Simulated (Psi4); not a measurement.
## Run report: TiHCl$_{3}$O, property calculation

The run: property calculation of TiHCl$_{3}$O. Method and program: PBE0/def2-TZVPP, RKS, dispersion D4 (Psi4 1.11).

The geometry was optimised with PBE0/def2-TZVP.

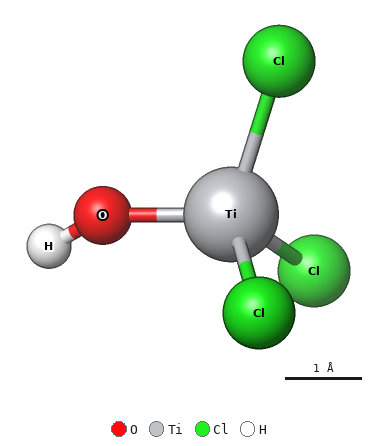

**Figure 1.** The structure as given in the input (ball-and-stick view, seen at a tilt). Sticks mark near contacts. Bond lengths as drawn: Cl–Ti 2.18 Å, H–O 0.96 Å and O–Ti 1.74 Å.

The input (job.py):
```python
import psi4

psi4.set_memory(3300000000)
psi4.set_num_threads(2)
psi4.core.set_output_file('output.dat', False)

molecule = psi4.geometry("""
O     -0.787243     0.443351     1.022050
Ti     0.183637    -0.197151    -0.277959
Cl     1.798924    -1.412283     0.539857
Cl    -1.075083    -1.399901    -1.590569
Cl     1.012027     1.462598    -1.416980
H     -1.346081     1.155179     1.335418
symmetry c1
""")

psi4.set_options({
    'basis': 'def2-TZVPP',
    'reference': 'rks',
    'scf_type': 'df',
    'dft_radial_points': 99,
    'dft_spherical_points': 590,
})

energy_value, wavefunction = psi4.energy("pbe0-d4", return_wfn=True)
psi4.oeprop(wavefunction, "DIPOLE", "MULLIKEN_CHARGES", "LOWDIN_CHARGES", "WIBERG_LOWDIN_INDICES")
print(f'total energy {energy_value:.8f} hartree = {energy_value * 27.211386:.5f} eV')
```

Machine: 2 threads of Intel Xeon @ 2.50GHz (Skylake/Cascade Lake), 160 GiB of memory available, shared host.

Launch command:
```bash
python job.py
```

What the program printed:
```
=> Loading Basis Set <=

    Name: DEF2-TZVPP
    Role: ORBITAL
    Keyword: BASIS

   => PBE0-D4(BJ,EEQ)ATM: Empirical Dispersion <=

        a1 =       0.400856
        a2 =       5.029288
       alp =      16.000000
        s6 =       1.000000
        s8 =       1.200655
        s9 =       1.000000
        ga =       3.000000
        gc =       2.000000
        wf =       6.000000

         ---------------------------------------------------------
                                   SCF
                              RKS Reference
                        2 Threads,   3147 MiB Core
         ---------------------------------------------------------

  ==> Geometry <==

    Molecular point group: c1
    Full point group: C1

    Geometry (in Angstrom), charge = 0, multiplicity = 1:

       Center              X                  Y                   Z               Mass
    ------------   -----------------  -----------------  -----------------  -----------------
         O           -1.114328439497     0.728242471876     1.504375333892    15.994914619570
         TI          -0.143448439497     0.087740471876     0.204366333892    47.947941980000
         CL           1.471838560503    -1.127391528124     1.022182333892    34.968852682000
         CL          -1.402168439497    -1.115009528124    -1.108243666108    34.968852682000
         CL           0.684941560503     1.747489471876    -0.934654666108    34.968852682000
         H           -1.673166439497     1.440070471876     1.817743333892     1.007825032230

  Running in c1 symmetry.

  Rotational constants: A =      0.05311  B =      0.05237  C =      0.03794 [cm^-1]
  Rotational constants: A =   1592.34525  B =   1570.10254  C =   1137.39726 [MHz]
  Nuclear repulsion =  537.735340664586829

  Charge       = 0
  Multiplicity = 1
  Electrons    = 82
  Nalpha       = 41
  Nbeta        = 41

  ==> Algorithm <==

  SCF Algorithm Type is DF.
  DIIS enabled.
  MOM disabled.
  Fractional occupation disabled.
  Guess Type is SAD.
  Energy threshold   = 1.00e-06
  Density threshold  = 1.00e-06
  Integral threshold = 1.00e-12

  ==> Primary Basis <==

  Basis Set: DEF2-TZVPP
    Blend: DEF2-TZVPP
    Number of shells: 77
    Number of basis functions: 235
    Number of Cartesian functions: 275
    Spherical Harmonics?: true
    Max angular momentum: 4

  ==> DFT Potential <==

   => LibXC <=

    Version 7.1.2

   => Composite Functional: PBE0-D4BJEEQATM <=

    PBE0-d4bjeeqatm Hyb-GGA Exchange-Correlation Functional

    Deriv               =              1
    GGA                 =           TRUE
    Meta                =          FALSE

    Exchange Hybrid     =           TRUE
    MP2 Hybrid          =          FALSE

   => Exchange Functionals <=

    0.7500   Perdew, Burke & Ernzerhof

   => Exact (HF) Exchange <=

    0.2500               HF

   => Correlation Functionals <=

    1.0000   Perdew, Burke & Ernzerhof

   => LibXC Density Thresholds  <==

    XC_HYB_GGA_XC_PBEH:  1.00E-15

   => Molecular Quadrature <=

    Radial Scheme          =       TREUTLER
    Pruning Scheme         =           NONE
    Nuclear Scheme         =       TREUTLER

    Blocking Scheme        =         OCTREE
    BS radius alpha        =              1
    Pruning alpha          =              1
    Radial Points          =             99
    Spherical Points       =            590
    Total Points           =         334286
    Total Blocks           =           2522
    Max Points             =            256
    Max Functions          =            203
    Weights Tolerance      =       1.00E-15

   => Loading Basis Set <=

    Name: (DEF2-TZVPP AUX)
    Role: JKFIT
    Keyword: DF_BASIS_SCF

  ==> Integral Setup <==

  DFHelper Memory: AOs need 0.298 GiB; user supplied 0.927 GiB.
  SCF_SUBTYPE=INCORE selected. In-core MEM_DF algorithm will be used.
  Using in-core AOs.

  ==> MemDFJK: Density-Fitted J/K Matrices <==

    J tasked:                   Yes
    K tasked:                   Yes
    wK tasked:                   No
    Memory [MiB]:               948
    Algorithm:                 Core
    Schwarz Cutoff:           1E-12
    Mask sparsity (%):       9.4740
    Fitting Condition:        1E-10

   => Auxiliary Basis Set <=

  Basis Set: (DEF2-TZVPP AUX)
    Blend: DEF2-UNIVERSAL-JKFIT
    Number of shells: 203
    Number of basis functions: 743
    Number of Cartesian functions: 955
    Spherical Harmonics?: true
    Max angular momentum: 6

  Cached 100.0% of DFT collocation blocks in 1.379 [GiB].

  Minimum eigenvalue in the overlap matrix is 1.0704621759E-03.
  Reciprocal condition number of the overlap matrix is 1.9120779943E-04.
    Using symmetric orthogonalization.

  ==> Pre-Iterations <==

  SCF Guess: Superposition of Atomic Densities via on-the-fly atomic UHF (no occupation information).

   -------------------------
    Irrep   Nso     Nmo
   -------------------------
     A        235     235
   -------------------------
    Total     235     235
   -------------------------

  ==> Iterations <==

                           Total Energy        Delta E     RMS |[F,P]|

   @DF-RKS iter SAD: -2304.84800881047886   -2.30485e+03   0.00000e+00
   @DF-RKS iter   1: -2305.21287943285461   -3.64871e-01   4.04487e-03 DIIS/ADIIS
   @DF-RKS iter   2: -2302.81633654984898    2.39654e+00   1.16112e-02 DIIS/ADIIS
   @DF-RKS iter   3: -2305.34268691082980   -2.52635e+00   2.61584e-03 DIIS/ADIIS
   @DF-RKS iter   4: -2305.35965284484246   -1.69659e-02   2.60874e-03 DIIS/ADIIS
   @DF-RKS iter   5: -2305.50431137276883   -1.44659e-01   5.07729e-04 DIIS/ADIIS
   @DF-RKS iter   6: -2305.50970211390040   -5.39074e-03   1.12431e-04 DIIS/ADIIS
   @DF-RKS iter   7: -2305.50994845262085   -2.46339e-04   3.06597e-05 DIIS
   @DF-RKS iter   8: -2305.50996897364075   -2.05210e-05   4.16836e-06 DIIS
   @DF-RKS iter   9: -2305.50996931092777   -3.37287e-07   2.42121e-06 DIIS
   @DF-RKS iter  10: -2305.50996945609904   -1.45171e-07   8.64282e-07 DIIS
  Energy and wave function converged.

  ==> Post-Iterations <==

   Electrons on quadrature grid:
      Ntotal   =   81.9999978909 ; deviation = -2.109e-06

    Orbital Energies [Eh]
    ---------------------

    Doubly Occupied:

       1A   -179.222056     2A   -101.712189     3A   -101.708380
       4A   -101.707641     5A    -20.111927     6A    -19.259048
       7A    -16.791786     8A    -16.791285     9A    -16.791177
      10A     -9.539769    11A     -9.535944    12A     -9.535220
      13A     -7.269403    14A     -7.267668    15A     -7.267522
      16A     -7.265644    17A     -7.264940    18A     -7.263925
      19A     -7.263556    20A     -7.263212    21A     -7.262797
      22A     -2.513166    23A     -1.616514    24A     -1.608431
      25A     -1.607616    26A     -1.044941    27A     -0.844901
      28A     -0.836756    29A     -0.834522    30A     -0.567853
      31A     -0.420826    32A     -0.418188    33A     -0.410537
      34A     -0.400291    35A     -0.397504    36A     -0.380052
      37A     -0.377477    38A     -0.372512    39A     -0.348183
      40A     -0.345801    41A     -0.339947

    Virtual:

      42A     -0.118364    43A     -0.115579    44A     -0.092546
      45A     -0.084966    46A     -0.074442    47A     -0.003143
      48A      0.050164    49A      0.086276    50A      0.087730
      51A      0.111095    52A      0.122822    53A      0.125759
      54A      0.132032    55A      0.138239    56A      0.157172
      57A      0.181950    58A      0.241301    59A      0.241963
      60A      0.251895    61A      0.294511    62A      0.304255
      63A      0.304599    64A      0.333301    65A      0.335385
      66A      0.344391    67A      0.374818    68A      0.391973
      69A      0.395676    70A      0.407221    71A      0.411056
      72A      0.414065    73A      0.422641    74A      0.427536
      75A      0.454019    76A      0.472083    77A      0.491403
      78A      0.503191    79A      0.505093    80A      0.526653
      81A      0.549797    82A      0.556865    83A      0.576159
      84A      0.579405    85A      0.620268    86A      0.623226
      87A      0.624732    88A      0.658808    89A      0.663313
      90A      0.665614    91A      0.706730    92A      0.763487
      93A      0.807277    94A      0.847637    95A      0.882772
      96A      0.947822    97A      0.987479    98A      1.011352
      99A      1.035558   100A      1.042219   101A      1.056602
     102A      1.061744   103A      1.200555   104A      1.242540
     105A      1.254764   106A      1.273411   107A      1.283315
     108A      1.389091   109A      1.393936   110A      1.434460
     111A      1.580404   112A      1.606003   113A      1.645686
     114A      1.682452   115A      1.722389   116A      1.738178
     117A      1.759250   118A      1.767268   119A      1.779611
     120A      1.783245   121A      1.787463   122A      1.805654
     123A      1.807140   124A      1.810115   125A      1.845199
     126A      1.864784   127A      1.874450   128A      1.908891
     129A      1.914242   130A      1.924735   131A      1.929769
     132A      1.946425   133A      1.951386   134A      1.972086
     135A      2.012180   136A      2.041976   137A      2.072275
     138A      2.076723   139A      2.078007   140A      2.080356
     141A      2.084307   142A      2.090211   143A      2.108104
     144A      2.134144   145A      2.152206   146A      2.172202
     147A      2.191588   148A      2.218132   149A      2.249385
     150A      2.252334   151A      2.277519   152A      2.287697
     153A      2.296736   154A      2.300124   155A      2.319894
     156A      2.326012   157A      2.329869   158A      2.367853
     159A      2.382776   160A      2.388397   161A      2.441406
     162A      2.469977   163A      2.492084   164A      2.537940
     165A      2.582875   166A      2.618456   167A      2.830132
     168A      2.903552   169A      2.921247   170A      2.934567
     171A      2.957372   172A      2.989084   173A      3.044232
     174A      3.050521   175A      3.080307   176A      3.166720
     177A      3.202513   178A      3.216685   179A      3.270567
     180A      3.273605   181A      3.326619   182A      3.343729
     183A      3.392094   184A      3.416430   185A      3.431514
     186A      3.474820   187A      3.569024   188A      3.594894
     189A      3.740403   190A      3.754648   191A      3.903130
     192A      4.150214   193A      4.361948   194A      4.515853
     195A      5.009260   196A      5.149117   197A      5.155299
     198A      5.554560   199A      5.617206   200A      6.354186
     201A      6.394754   202A      6.603816   203A      6.679483
     204A      6.686527   205A      6.805394   206A      7.241709
     207A      7.608998   208A      8.061197   209A      8.063495
     210A      8.065682   211A      8.080404   212A      8.083518
     213A      8.103796   214A      8.141778   215A      8.171974
     216A      8.173321   217A      8.206623   218A      8.242214
     219A      8.247980   220A      8.254608   221A      8.263706
     222A      8.266829   223A     10.791997   224A     10.800879
     225A     10.806935   226A     10.827397   227A     10.839985
     228A     10.842875   229A     11.199789   230A     11.337465
     231A     11.341111   232A     24.955135   233A     24.970988
     234A     25.199406   235A     43.885113

    Final Occupation by Irrep:
              A
    DOCC [    41 ]
    NA   [    41 ]
    NB   [    41 ]

  @DF-RKS Final Energy: -2305.50996945609904

   => Energetics <=

    Nuclear Repulsion Energy =            537.7353406645868290
    One-Electron Energy =               -4246.8283663922375126
    Two-Electron Energy =                1505.6503201961027116
    DFT Exchange-Correlation Energy =    -102.0602005662484828
    Empirical Dispersion Energy =          -0.0070633583028591
    VV10 Nonlocal Energy =                  0.0000000000000000
    Total Energy =                      -2305.5099694560990429

Computation Completed

Properties will be evaluated at   0.000000,   0.000000,   0.000000 [a0]

Properties computed using the SCF density matrix

 Multipole Moments:

 ------------------------------------------------------------------------------------
     Multipole            Electronic (a.u.)      Nuclear  (a.u.)        Total (a.u.)
 ------------------------------------------------------------------------------------

 L = 1.  Multiply by 2.5417464519 to convert [e a0] to [Debye]
 Dipole X            :          1.1388254           -1.7295927           -0.5907673
 Dipole Y            :         -0.8436788            1.4792846            0.6356058
 Dipole Z            :         -1.3605579            1.8833641            0.5228063
 Magnitude           :                                                    1.0130781

 ------------------------------------------------------------------------------------

	total time  =         18 seconds =       0.30 minutes

Properties will be evaluated at   0.000000,   0.000000,   0.000000 [a0]
OEProp: No title given, name of density matrix used for the following properties is 'SCF density'

 Multipole Moments:

 ------------------------------------------------------------------------------------
     Multipole            Electronic (a.u.)      Nuclear  (a.u.)        Total (a.u.)
 ------------------------------------------------------------------------------------

 L = 1.  Multiply by 2.5417464519 to convert [e a0] to [Debye]
 Dipole X            :          1.1388254           -1.7295927           -0.5907673
 Dipole Y            :         -0.8436788            1.4792846            0.6356058
 Dipole Z            :         -1.3605579            1.8833641            0.5228063
 Magnitude           :                                                    1.0130781

 ------------------------------------------------------------------------------------
  Mulliken Charges: (a.u.)
   Center  Symbol    Alpha    Beta     Spin     Total
       1     O     4.24287  4.24287  0.00000 -0.48575
       2    TI    10.56591 10.56591  0.00000  0.86819
       3    CL     8.60080  8.60080  0.00000 -0.20159
       4    CL     8.60196  8.60196  0.00000 -0.20392
       5    CL     8.60022  8.60022  0.00000 -0.20044
       6     H     0.38824  0.38824  0.00000  0.22351

   Total alpha = 41.00000, Total beta = 41.00000, Total charge =  0.00000

  Lowdin Charges: (a.u.)
   Center  Symbol    Alpha    Beta     Spin     Total
       1     O     3.83779  3.83779  0.00000  0.32442
       2    TI    11.73417 11.73417  0.00000 -1.46834
       3    CL     8.29217  8.29217  0.00000  0.41567
       4    CL     8.29294  8.29294  0.00000  0.41413
       5    CL     8.28958  8.28958  0.00000  0.42084
       6     H     0.55336  0.55336  0.00000 -0.10671

  Total alpha = 41.00000, Total beta = 41.00000, Total charge =  0.00000

  Wiberg Bond Indices using Orthogonal Lowdin Orbitals:

  Irrep: 1 Size: 6 x 6

                 1                   2                   3                   4                   5

    1     0.00000000000000     1.92909248601527     0.05023695660963     0.05249113701180     0.04989215293109
    2     1.92909248601527     0.00000000000000     2.17842764039697     2.17424044325743     2.18450175215935
    3     0.05023695660963     2.17842764039697     0.00000000000000     0.05157119888478     0.05282249917844
    4     0.05249113701180     2.17424044325743     0.05157119888478     0.00000000000000     0.05449797351822
    5     0.04989215293109     2.18450175215935     0.05282249917844     0.05449797351822     0.00000000000000
    6     1.37359768013072     0.20502489675847     0.00546823083653     0.00566857072061     0.00632902248707

                 6

    1     1.37359768013072
    2     0.20502489675847
    3     0.00546823083653
    4     0.00566857072061
    5     0.00632902248707
    6     0.00000000000000

  Atomic Valences:

 #  #
 Irrep: 1
      1:    3.455310412698515
      2:    8.671287218587494
      3:    2.338526525906358
      4:    2.338469323392844
      5:    2.348043400274169
      6:    1.596088400933408
```

Standard output:
```
total energy -2305.50996946 hartree = -62736.12171 eV
```

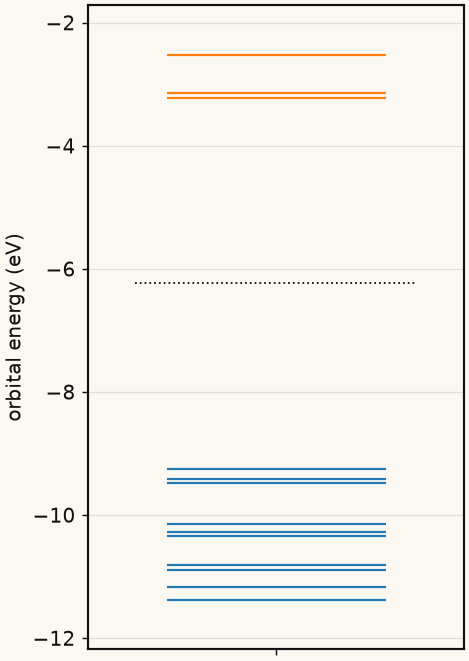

**Figure 2.** Orbital energies near the frontier; the dotted line parts filled from empty levels, and levels within 0.02 eV of each other stand side by side. Highest filled −9.25 eV, lowest empty −3.22 eV, 6.03 eV apart.

Results in brief:

| quantity | value |
| --- | --- |
| outcome | converged |
| total energy | −2305.509969 hartree |
| dispersion energy | −0.007063 hartree |
| basis functions | 235 |
| HOMO | −9.25 eV |
| LUMO | −3.22 eV |
| dipole moment | 2.57 D |
| wall time | 20 s (CPU time 56 s) |
| peak memory | 2 GiB |
